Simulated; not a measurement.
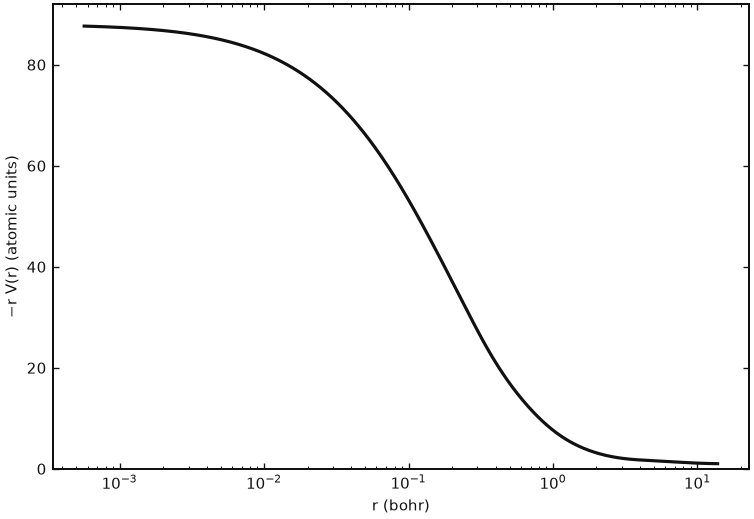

The Ra⁺ ion; electrons: [Rn] 7s1 (high spin). The calculation used the in-house radial solver at this level: scalar-relativistic Kohn-Sham, exchange-only LDA, spin-polarised, spherical densities, finite nucleus.

The plot shows the screened charge −r V(r) of the Kohn-Sham potential of spin up.

Describe it and give its main numbers.

Answer. Close to the nucleus it reaches 87.7, near the nuclear charge 88; inside the finite nucleus, left of the plot, it would fall to zero. It falls through 44.5, midway between the nuclear and the ionic charge, at r = 0.15 bohr, and stands at 1.03 at the end of the plot (r = 14 bohr); the net charge is +1. The exact potential would level off one unit above the net charge.

The run behind this took 16 s of wall time on one thread (processor not recorded).
